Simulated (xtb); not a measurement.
# CH7ClSi2 (SMILES [SiH3]C[SiH2]Cl): a chain of runs

We compute an optimisation with harmonic vibrations (singlet CH7ClSi2, GFN2-xTB), then a single-point energy (doublet [CH7ClSi2]−, GFN2-xTB), then an optimisation with harmonic vibrations (doublet [CH7ClSi2]−, GFN2-xTB), then the energy (singlet CH7ClSi2, GFN2-xTB), then ionisation and attachment energies (singlet CH7ClSi2, GFN1-xTB) of CH7ClSi2. 

Program for the calculation: xtb 6.7.1.

1 further run of the same task is left out (it didn't finish).

### Step 1. Starting point

CH7ClSi2 has 11 atoms, charge 0, and is taken as a singlet. SMILES: `[SiH3]C[SiH2]Cl`. Geometry: relaxed at PBE0-D4/def2-TZVP. This is one conformer, not always the lowest. The run starts from this shape.

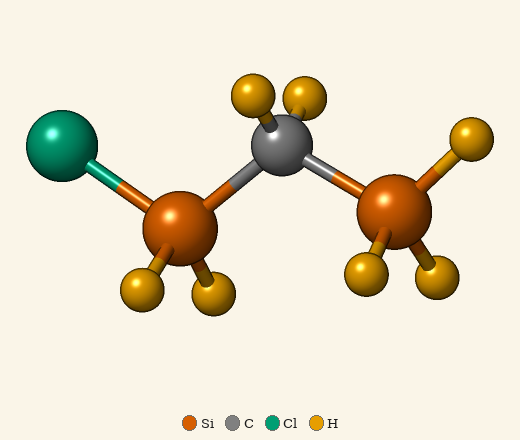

The structure, seen from a chosen angle (silicon orange, carbon grey, chlorine teal, hydrogen amber).

### Step 2. An optimisation with harmonic vibrations at GFN2-xTB (run 1)

Input file xcontrol:

```
$chrg 0
$spin 0
$end
```

Input file struc.tmol:

```
$coord
      1.901631399211      2.429431905819     -0.345630908194  si
     -1.077899781487      0.534225575432     -0.672931472979  c
     -0.944485117088     -2.640703286552      0.810692507464  si
     -4.322748510081     -4.513232903444      0.299899535978  cl
      1.614393028268      4.933507993560     -1.585102273336  h
      2.501808416392      2.830053844240      2.370094505506  h
      4.050250002910      1.070907794825     -1.542583435532  h
     -2.640703286552      1.595495767022      0.172154049953  h
     -1.506489666552      0.307458440477     -2.684922877868  h
      1.061081218977     -4.211821586566     -0.354701593592  h
     -0.513060642836     -2.443037933916      3.571960320768  h
$end
```

Started as:

```
xtb struc.tmol --gfn 2 -I xcontrol --ohess tight | tee struc.out
```

Standard output:

```text
* xtb version 6.7.1
[...]
          :  # basis functions                  41          :
[...]
          :  # electrons                        26          :
[...]
          :  Hamiltonian                  GFN2-xTB          :
[...]
          :  net charge                          0          :
          :  unpaired electrons                  0          :
[...]
   *** convergence criteria satisfied after 16 iterations ***
[...]
   *** GEOMETRY OPTIMIZATION CONVERGED AFTER 6 ITERATIONS ***
[...]
   *** convergence criteria satisfied after 3 iterations ***
[...]
         ::                     SUMMARY                     ::
         :::::::::::::::::::::::::::::::::::::::::::::::::::::
         :: total energy             -13.757512944365 Eh    ::
         :: gradient norm              0.000155620460 Eh/a0 ::
         :: HOMO-LUMO gap              5.596188427311 eV    ::
         ::.................................................::
         :: SCC energy               -13.868048587324 Eh    ::
         :: -> isotropic ES            0.031051701039 Eh    ::
         :: -> anisotropic ES          0.003819932374 Eh    ::
         :: -> anisotropic XC          0.004682272219 Eh    ::
         :: -> dispersion             -0.007732924061 Eh    ::
         :: repulsion energy           0.110535642959 Eh    ::
         :: add. restraining           0.000000000000 Eh    ::
         :: total charge              -0.000000000000 e     ::
         :::::::::::::::::::::::::::::::::::::::::::::::::::::
[...]
          | TOTAL ENERGY              -13.757512944590 Eh   |
          | TOTAL ENTHALPY            -13.680785349956 Eh   |
          | TOTAL FREE ENERGY         -13.721464859584 Eh   |
          | GRADIENT NORM               0.000154756509 Eh/α |
[...]
```

Standard error:

```text
normal termination of xtb
```

It also wrote vibspectrum:

```text
$vibrational spectrum
#  mode     symmetry     wave number   IR intensity    selection rules
#                         cm**(-1)      (km*mol⁻¹)        IR
     1                      -0.00         0.00000          -
     2                      -0.00         0.00000          -
     3                      -0.00         0.00000          -
     4                       0.00         0.00000          -
     5                       0.00         0.00000          -
     6                       0.00         0.00000          -
     7        a             43.77         1.49512         YES
     8        a            110.42         0.10118         YES
     9        a            115.91         2.85636         YES
    10        a            181.73         1.26682         YES
    11        a            446.49        34.81522         YES
    12        a            484.06        55.09498         YES
    13        a            494.89         9.03362         YES
    14        a            526.90        43.45676         YES
    15        a            577.32        15.79698         YES
    16        a            685.84       167.64352         YES
    17        a            708.30       458.49006         YES
    18        a            718.17       114.75404         YES
    19        a            774.42        12.50965         YES
    20        a            788.10       300.57972         YES
    21        a            789.14       187.68784         YES
    22        a            800.37       531.57093         YES
    23        a            823.87        76.10426         YES
    24        a           1019.42         0.75633         YES
    25        a           1139.01       146.14073         YES
    26        a           1448.82         0.54131         YES
    27        a           2249.38       338.92950         YES
    28        a           2251.63         7.25924         YES
    29        a           2264.64        70.35364         YES
    30        a           2268.09       724.33124         YES
    31        a           2280.82       234.46536         YES
    32        a           2964.22        31.26114         YES
    33        a           2975.72        12.06229         YES
$end
```

Wall time 0.47 s (1 thread of Intel Xeon Platinum 8375C at 2.90GHz (Ice Lake), shared host).

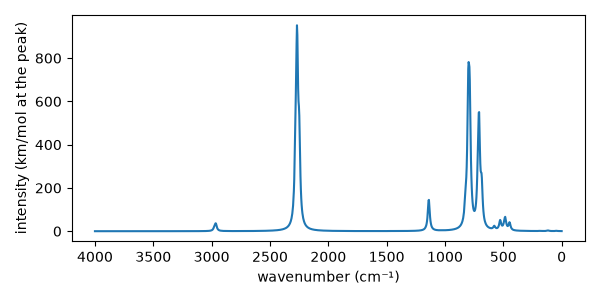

Harmonic infrared spectrum, unscaled, lines broadened by 10 cm⁻¹.

### Step 3. The doublet anion: the energy at GFN2-xTB (run 2)

Input file mol.coord:

```
$coord
      1.947646230346      2.476731750718     -0.348106449417  si
     -1.059134801069      0.535397205629     -0.666865452119  c
     -0.943256795107     -2.709923954497      0.841986372088  si
     -4.291114494755     -4.474228956231      0.296668104305  cl
      1.584894403462      4.923681417712     -1.592245438087  h
      2.509140553756      2.876408826077      2.330259078799  h
      4.045979221869      1.132626250056     -1.547742387852  h
     -2.622864271936      1.604112918150      0.148721446008  h
     -1.503541693797      0.333536660996     -2.670428678492  h
      1.006997257291     -4.280040699665     -0.322349482339  h
     -0.550968548896     -2.525996910787      3.569012348013  h
$end
```

Started as:

```
xtb mol.coord --gfn 2 --chrg -1 -u 1 > mol.out 2> xtb.err
```

Standard output:

```text
* xtb version 6.7.1
[...]
          :  # basis functions                  41          :
[...]
          :  # electrons                        27          :
[...]
          :  Hamiltonian                  GFN2-xTB          :
[...]
          :  net charge                         -1          :
          :  unpaired electrons                  1          :
[...]
   *** convergence criteria satisfied after 20 iterations ***
[...]
         ::                     SUMMARY                     ::
         :::::::::::::::::::::::::::::::::::::::::::::::::::::
         :: total energy             -13.857515296372 Eh    ::
         :: gradient norm              0.055431912441 Eh/a0 ::
         :: HOMO-LUMO gap              0.463969627436 eV    ::
         ::.................................................::
         :: SCC energy               -13.968051292399 Eh    ::
         :: -> isotropic ES            0.111596689009 Eh    ::
         :: -> anisotropic ES          0.003402360305 Eh    ::
         :: -> anisotropic XC         -0.005315559869 Eh    ::
         :: -> dispersion             -0.009790662071 Eh    ::
         :: repulsion energy           0.110535996027 Eh    ::
         :: add. restraining           0.000000000000 Eh    ::
         :: total charge              -1.000000000679 e     ::
         :::::::::::::::::::::::::::::::::::::::::::::::::::::
[...]
        14        0.9999           -0.0032243              -0.0877 (HOMO)
        15        0.0001            0.0138263               0.3762 (LUMO)
[...]
          | TOTAL ENERGY              -13.857515296372 Eh   |
          | GRADIENT NORM               0.055431912441 Eh/α |
          | HOMO-LUMO GAP               0.463969627436 eV   |
           -------------------------------------------------
[...]
```

Standard error:

```text
normal termination of xtb
```

Run time: 0.038 s. Hardware: 1 thread of Intel Xeon Platinum 8375C at 2.90GHz (Ice Lake), shared host.

### Step 4. The doublet anion: an optimisation with harmonic vibrations at GFN2-xTB (run 3)

Input file struc.tmol:

```
$coord
      1.947646230346      2.476731750718     -0.348106449417  si
     -1.059134801069      0.535397205629     -0.666865452119  c
     -0.943256795107     -2.709923954497      0.841986372088  si
     -4.291114494755     -4.474228956231      0.296668104305  cl
      1.584894403462      4.923681417712     -1.592245438087  h
      2.509140553756      2.876408826077      2.330259078799  h
      4.045979221869      1.132626250056     -1.547742387852  h
     -2.622864271936      1.604112918150      0.148721446008  h
     -1.503541693797      0.333536660996     -2.670428678492  h
      1.006997257291     -4.280040699665     -0.322349482339  h
     -0.550968548896     -2.525996910787      3.569012348013  h
$end
```

Started as:

```
xtb struc.tmol --chrg -1 --uhf 1 --ohess tight -P 1 | tee struc.out
```

Standard output:

```text
* xtb version 6.7.1
[...]
          :  # basis functions                  41          :
[...]
          :  # electrons                        27          :
[...]
          :  Hamiltonian                  GFN2-xTB          :
[...]
          :  net charge                         -1          :
          :  unpaired electrons                  1          :
[...]
   *** convergence criteria satisfied after 20 iterations ***
[...]
   *** GEOMETRY OPTIMIZATION CONVERGED AFTER 21 ITERATIONS ***
[...]
   *** convergence criteria satisfied after 3 iterations ***
[...]
         ::                     SUMMARY                     ::
         :::::::::::::::::::::::::::::::::::::::::::::::::::::
         :: total energy             -13.895097008082 Eh    ::
         :: gradient norm              0.000116583173 Eh/a0 ::
         :: HOMO-LUMO gap              1.667992819513 eV    ::
         ::.................................................::
         :: SCC energy               -13.993405782609 Eh    ::
         :: -> isotropic ES            0.132287355206 Eh    ::
         :: -> anisotropic ES          0.003966475271 Eh    ::
         :: -> anisotropic XC          0.001402566354 Eh    ::
         :: -> dispersion             -0.008629833312 Eh    ::
         :: repulsion energy           0.098308774526 Eh    ::
         :: add. restraining           0.000000000000 Eh    ::
         :: total charge              -1.000000000000 e     ::
         :::::::::::::::::::::::::::::::::::::::::::::::::::::
[...]
          | TOTAL ENERGY              -13.895097008152 Eh   |
          | TOTAL ENTHALPY            -13.820287852865 Eh   |
          | TOTAL FREE ENERGY         -13.863019725458 Eh   |
          | GRADIENT NORM               0.000116206632 Eh/α |
[...]
```

Standard error:

```text
normal termination of xtb
```

It took 0.56 s on 1 thread of Intel Xeon Platinum 8375C at 2.90GHz (Ice Lake), shared host.

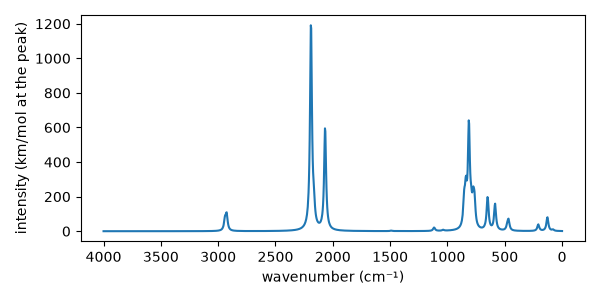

Harmonic infrared spectrum, unscaled, lines broadened by 10 cm⁻¹.

### Step 5. A single-point energy at GFN2-xTB (run 4)

Input file mol.coord:

```
$coord
      2.066132058360      2.388009109167     -0.258797992767  si
     -1.121930400190      0.950116500939     -0.879138387698  c
     -1.617813432553     -2.457418749725      0.457653872862  si
     -3.377734269679     -6.686021104277      1.661352722465  cl
      2.352368874457      4.969110433748     -1.307860553592  h
      2.558008871338      2.650851115841      2.461065921145  h
      4.102519827518      0.901512745014     -1.421659860817  h
     -2.573939262569      2.193159448457     -0.095733525474  h
     -1.451649814415      0.922526499520     -2.918190670692  h
      0.389718218682     -3.870726021071     -0.831271624962  h
     -1.201922507046     -2.068815469457      3.171508457698  h
$end
```

Started as:

```
xtb --scc --chrg 0 --parallel 1 -- mol.coord > out.txt 2> xtb.err
```

Standard output:

```text
* xtb version 6.7.1
[...]
          :  # basis functions                  41          :
[...]
          :  # electrons                        26          :
[...]
          :  Hamiltonian                  GFN2-xTB          :
[...]
          :  net charge                          0          :
          :  unpaired electrons                  0          :
[...]
   *** convergence criteria satisfied after 16 iterations ***
[...]
         ::                     SUMMARY                     ::
         :::::::::::::::::::::::::::::::::::::::::::::::::::::
         :: total energy             -13.697533534777 Eh    ::
         :: gradient norm              0.067642506415 Eh/a0 ::
         :: HOMO-LUMO gap              2.475462970314 eV    ::
         ::.................................................::
         :: SCC energy               -13.795842935926 Eh    ::
         :: -> isotropic ES            0.045049059594 Eh    ::
         :: -> anisotropic ES          0.002722428229 Eh    ::
         :: -> anisotropic XC          0.000879621907 Eh    ::
         :: -> dispersion             -0.006968904652 Eh    ::
         :: repulsion energy           0.098309401150 Eh    ::
         :: add. restraining           0.000000000000 Eh    ::
         :: total charge              -0.000000000000 e     ::
         :::::::::::::::::::::::::::::::::::::::::::::::::::::
[...]
        13        2.0000           -0.3848371             -10.4719 (HOMO)
        14                         -0.2938655              -7.9965 (LUMO)
[...]
          | TOTAL ENERGY              -13.697533534777 Eh   |
          | GRADIENT NORM               0.067642506415 Eh/α |
          | HOMO-LUMO GAP               2.475462970314 eV   |
           -------------------------------------------------
[...]
```

Standard error:

```text
normal termination of xtb
```

Run time: 0.038 s. Hardware: 1 thread of Intel Xeon Platinum 8375C at 2.90GHz (Ice Lake), shared host.

### Step 6. Ionisation and attachment energies at GFN1-xTB (run 5)

Input file coord:

```
$coord
      1.947646230346      2.476731750718     -0.348106449417  si
     -1.059134801069      0.535397205629     -0.666865452119  c
     -0.943256795107     -2.709923954497      0.841986372088  si
     -4.291114494755     -4.474228956231      0.296668104305  cl
      1.584894403462      4.923681417712     -1.592245438087  h
      2.509140553756      2.876408826077      2.330259078799  h
      4.045979221869      1.132626250056     -1.547742387852  h
     -2.622864271936      1.604112918150      0.148721446008  h
     -1.503541693797      0.333536660996     -2.670428678492  h
      1.006997257291     -4.280040699665     -0.322349482339  h
     -0.550968548896     -2.525996910787      3.569012348013  h
$end
```

Started as:

```
xtb coord --vipea --gfn 2 > coord.out
```

Standard output:

```text
* xtb version 6.7.1
[...]
          :  # basis functions                  48          :
[...]
          :  # electrons                        26          :
[...]
          :  Hamiltonian                  GFN1-xTB          :
[...]
          :  net charge                          0          :
          :  unpaired electrons                  0          :
[...]
   *** convergence criteria satisfied after 11 iterations ***
[...]
         ::                     SUMMARY                     ::
         :::::::::::::::::::::::::::::::::::::::::::::::::::::
         :: total energy             -13.931408369607 Eh    ::
         :: gradient norm              0.022620559986 Eh/a0 ::
         :: HOMO-LUMO gap              6.122785709442 eV    ::
         ::.................................................::
         :: SCC energy               -14.040773258362 Eh    ::
         :: -> electrostatic           0.005912226485 Eh    ::
         :: repulsion energy           0.113657642288 Eh    ::
         :: dispersion energy         -0.004292753534 Eh    ::
         :: halogen bond corr.         0.000000000000 Eh    ::
         :: add. restraining           0.000000000000 Eh    ::
         :: total charge              -0.000000000000 e     ::
         :::::::::::::::::::::::::::::::::::::::::::::::::::::
[...]
        14        0.9990           -0.0310870              -0.8459 (HOMO)
        15        0.0010           -0.0180487              -0.4911 (LUMO)
[...]
          | TOTAL ENERGY              -14.048262341526 Eh   |
          | GRADIENT NORM               0.068906382045 Eh/α |
          | HOMO-LUMO GAP               0.354792268690 eV   |
           -------------------------------------------------
[...]
```

Standard error:

```text
normal termination of xtb
```

Run time: 0.062 s. Hardware: 1 thread of Intel Xeon Platinum 8375C at 2.90GHz (Ice Lake), shared host.

### Step 7. Summary of results

| quantity | value |
| --- | --- |
| run 1, GFN2-xTB: total energy at the end | -13.75751 Eh |
| run 1, GFN2-xTB: dipole moment | 1.95 D |
| run 1, GFN2-xTB: HOMO energy | -10.96 eV |
| run 1, GFN2-xTB: LUMO energy | -5.37 eV |
| run 1, GFN2-xTB: HOMO–LUMO gap | 5.60 eV |
| run 1, GFN2-xTB: dispersion energy | -20.30 kJ/mol |
| run 1, GFN2-xTB: mean polarisability (D4 model) | 84.7 bohr³ |
| run 1, GFN2-xTB: lowest harmonic wavenumber | 44 cm⁻¹ |
| run 1, GFN2-xTB: highest harmonic wavenumber | 2976 cm⁻¹ |
| run 1, GFN2-xTB: zero-point energy | 179.0 kJ/mol |
| doublet anion, run 2: total energy | -13.85752 Eh |
| doublet anion, run 2: HOMO energy (partly filled) | -0.09 eV |
| doublet anion, run 2: LUMO energy | 0.38 eV |
| doublet anion, run 2: dispersion energy | -25.71 kJ/mol |
| doublet anion, run 2: mean polarisability (D4 model) | 92.5 bohr³ |
| doublet anion, run 3: total energy at the end | -13.89510 Eh |
| doublet anion, run 3: HOMO energy (partly filled) | -2.76 eV |
| doublet anion, run 3: LUMO energy | -1.10 eV |
| doublet anion, run 3: dispersion energy | -22.66 kJ/mol |
| doublet anion, run 3: mean polarisability (D4 model) | 92.2 bohr³ |
| doublet anion, run 3: lowest harmonic wavenumber | 77 cm⁻¹ |
| doublet anion, run 3: highest harmonic wavenumber | 2941 cm⁻¹ |
| doublet anion, run 3: zero-point energy | 172.0 kJ/mol |
| run 4, GFN2-xTB: total energy | -13.69753 Eh |
| run 4, GFN2-xTB: dipole moment | 4.65 D |
| run 4, GFN2-xTB: HOMO energy | -10.47 eV |
| adiabatic electron affinity (to the doublet anion, no zero-point term) | 3.744 eV |

**Reading.** No empirical shift is applied, and without it xTB methods put this difference several eV too high. The adiabatic electron affinity (to the doublet anion, no zero-point term) is 3.74 eV (86 kcal/mol). All 27 modes (run 1, GFN2-xTB) are real, so the shape is a minimum at this level. Mulliken charges (run 1, GFN2-xTB) run from -0.27 on Cl4 to +0.49 on Si3. All 27 modes (doublet anion, run 3) are real, so the shape is a minimum at this level.
